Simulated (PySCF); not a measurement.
**Run report: C$_{4}$H$_{6}$F$_{2}$O, excited-state calculation**

- system: C$_{4}$H$_{6}$F$_{2}$O
- method: TDDFT X3LYP/Sadlej pVTZ, vertical, gas phase, core orbitals frozen in the response (PySCF 2.14.0)

The geometry comes from this level: GFN2-xTB. It belongs to a series of runs on one base structure; here: X3LYP/Sadlej pVTZ; 1 states.

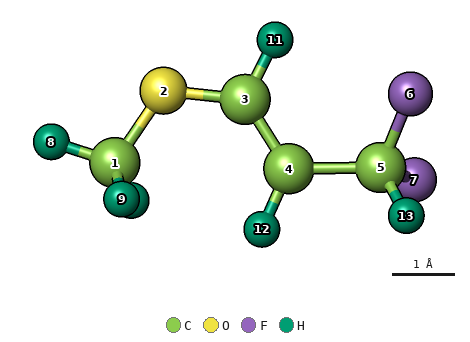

The structure as given in the input (ball-and-stick view, seen on its broad side; atoms are numbered from 1 in the order of the input). Bond lengths as drawn: C–C 1.33 to 1.49 Å, C–F 1.36 to 1.37 Å, C–H 1.08 to 1.10 Å and C–O 1.34 to 1.41 Å.

### The input
```
{"job": {"kind": "uv", "xc": "X3LYP", "basis": "Sadlej pVTZ", "nstates": 1, "ntriplets": 2, "tda": false}, "charge": 0, "multiplicity": 1}
C     -2.206866     0.265467    -0.066103
O     -1.247183     1.086703     0.565023
C      0.037760     0.729357     0.480301
C      0.561464    -0.349552    -0.099495
C      2.034811    -0.585380    -0.123819
F      2.684296     0.103256     0.846341
F      2.583263    -0.160908    -1.302803
H     -3.168353     0.748029     0.096908
H     -2.218382    -0.735516     0.374778
H     -2.013345     0.186638    -1.139586
H      0.665853     1.448151     0.990978
H     -0.022595    -1.087096    -0.623396
H      2.304889    -1.648661    -0.016855
```

The first line tells a small driver script what to run in PySCF; the rest is the geometry in Å.

Hardware: 1 CPU thread, shared host.

Run as:
```bash
OMP_NUM_THREADS=1 python <driver script> task.json out
```

### Log
```
coarse grid: 11328 points
cycle   1  E = -430.7392313734  dE =  9.925e-01  |g| = 8.040e-01  |ddm| = 3.984e+01
cycle   2  E = -430.5758125114  dE =  1.634e-01  |g| = 1.280e+00  |ddm| = 4.917e+00
cycle   3  E = -430.8519216743  dE = -2.761e-01  |g| = 1.511e-01  |ddm| = 2.357e+00
cycle   4  E = -430.8560519438  dE = -4.130e-03  |g| = 7.170e-02  |ddm| = 8.320e-01
cycle   5  E = -430.8571824075  dE = -1.130e-03  |g| = 1.658e-02  |ddm| = 2.834e-01
cycle   6  E = -430.8572420122  dE = -5.960e-05  |g| = 4.667e-03  |ddm| = 1.617e-01
cycle   7  E = -430.8572467163  dE = -4.704e-06  |g| = 1.001e-03  |ddm| = 2.477e-02
final grid: 111480 points
cycle   8  E = -430.8720260264  dE = -3.940e-05  |g| = 6.511e-03  |ddm| = 8.755e-01
cycle   9  E = -430.8720176490  dE =  8.377e-06  |g| = 9.534e-03  |ddm| = 9.169e-02
cycle  10  E = -430.8720343132  dE = -1.666e-05  |g| = 1.176e-03  |ddm| = 3.215e-02
cycle  11  E = -430.8720346026  dE = -2.895e-07  |g| = 3.692e-04  |ddm| = 6.437e-03
cycle  12  E = -430.8720346303  dE = -2.768e-08  |g| = 1.485e-04  |ddm| = 1.340e-03
cycle  13  E = -430.8720346346  dE = -4.296e-09  |g| = 2.776e-05  |ddm| = 5.797e-04
cycle  14  E = -430.8720346347  dE = -1.360e-10  |g| = 9.372e-06  |ddm| = 1.438e-04
```

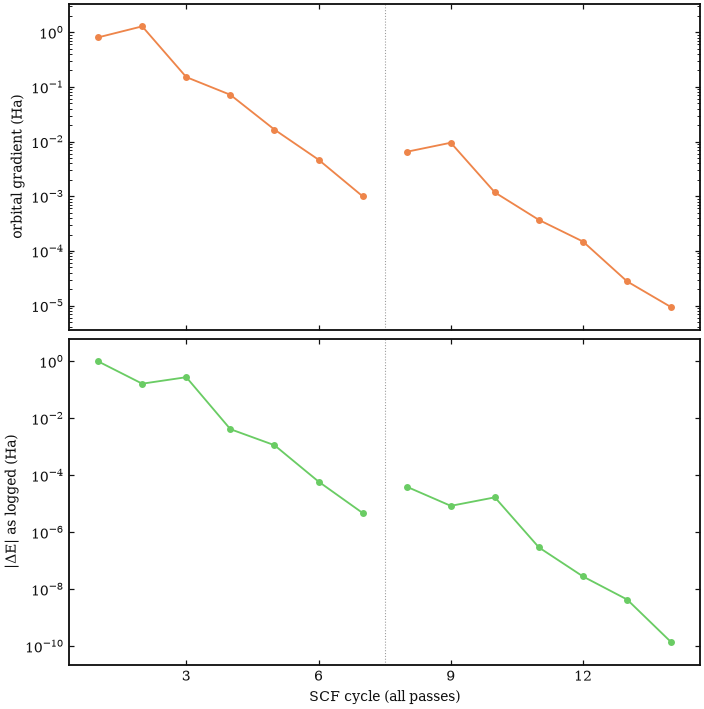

Convergence of the self-consistent field: orbital gradient and size of the energy change against the SCF cycle. The dotted line marks the change from a coarse to the final integration grid. The first 7 cycles use a coarse grid, the final grid takes over at cycle 8, and the field converges after 14 cycles in all.

```
converged SCF energy = -430.8720346347

Static polarisability (au): isotropic 58.943, principal 46.827 54.883 75.119

Singlet excitations
state   eV       nm        f      main configurations
  1   5.8412    212.3   0.02653   H->L 0.98

Triplet excitations (Tamm-Dancoff, eV): 4.3405 5.7912
```

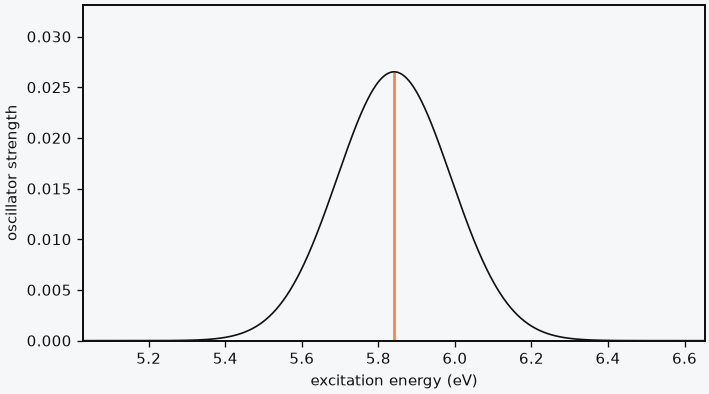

Computed excitations as sticks (degenerate states added up, dark ones marked on the axis), with a Gaussian envelope of 0.35 eV full width at half maximum, scaled to the tallest. Of the 1 states the lowest lies at 5.84 eV (f = 0.027); the strongest line is at 5.84 eV, or 212 nm (f = 0.027).

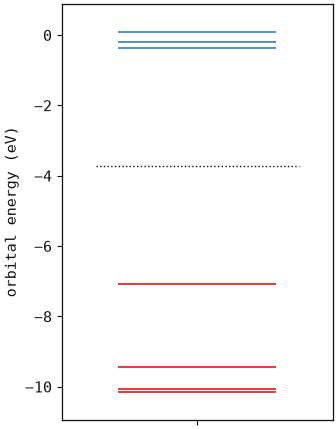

Orbital energies near the frontier; the dotted line parts filled from empty levels, and levels within 0.02 eV of each other stand side by side. Highest filled −7.07 eV, lowest empty −0.36 eV, 6.71 eV apart.

### Key numbers

| quantity | value |
| --- | --- |
| outcome | converged |
| total energy | −430.872035 hartree |
| HOMO | −7.07 eV |
| LUMO | −0.36 eV |
| dipole moment | 3.22 D |
| mean polarisability | 58.94 a.u. |
| lowest singlet excitation | 5.84 eV |
| wall time | 41 s |
| peak memory | 0.92 GiB |

### Remarks

Settings chosen away from the usual ones: X3LYP/Sadlej pVTZ; 1 states.

Hardware used: one thread of Intel Xeon Platinum 8488C. The machine was shared with other jobs.
